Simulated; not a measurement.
## From C to Sn: the atomisation energy (no zero-point term)

One atom is swapped for its congeners: C4H9Cl (2-chloro-2-methylpropane) `CC(C)(C)Cl`; Si(CH3)3Cl (chlorotrimethylsilane); Ge(CH3)3Cl (chlorotrimethylgermane); Sn(CH3)3Cl (trimethyltin chloride). All are singlets with charge 0.

Shapes, held fixed at every level: PBE0-D4/def2-TZVP. Programs: an electronic-structure code. Values in eV.

| level | C4H9Cl | Si(CH3)3Cl | Ge(CH3)3Cl | Sn(CH3)3Cl |
| --- | --- | --- | --- | --- |
| HF/def2-SVP | 42.78 | 42.12 | 40.43 | 38.75 |
| PBE-D4/def2-TZVPP | 56.75 | 55.09 | 53.35 | 51.82 |
| PBE0-D4/def2-TZVPP | 56.17 | 54.73 | 52.95 | 51.38 |
| r2SCAN0-D4/def2-TZVPP | 55.47 | 54.39 | 52.59 | 50.95 |
| MP2/def2-TZVPP | 55.21 | 53.84 | 52.33 | 50.61 |
| CCSD(T)/def2-SVP | 53.65 | 51.81 | 50.26 | 48.61 |
| CCSD(T)/def2-TZVPP | 54.62 | 53.39 | 51.94 | 50.36 |

At CCSD(T)/def2-TZVPP the atomisation energy falls at every step, from 54.62 to 50.36 eV. Every level shows the same order. For atoms past krypton def2 sets carry core potentials with scalar relativity. Relativity is left out for Ge unless named. Correlated rows may include outer-core shells of Ge, Sn, which these sets cover unevenly. Spin-orbit coupling, which grows down the group, is left out (summed over each molecule's free atoms 0.05, 0.07, 0.17, 0.35 eV).

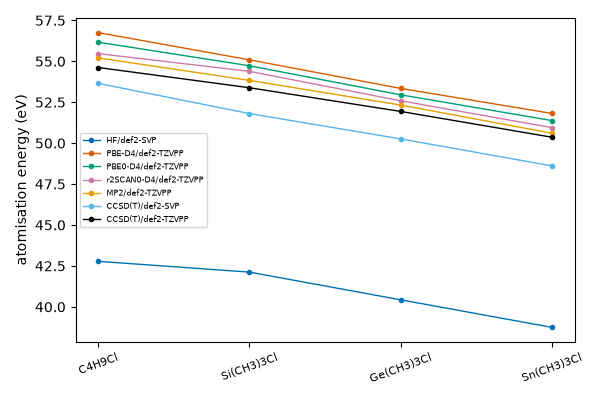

The trend along the series, level by level.

Time and hardware: 20 timed runs behind this (inputs of 14 atoms) needed 2 s to 16 min of wall time each (median 5.7 s), on 2 to 4 threads of various AMD EPYC, Arm Neoverse and Intel Xeon processors, plus one NVIDIA H100 GPU for 10 of the runs. The hosts and some GPUs were shared, so the times are rough. The program was a development build.
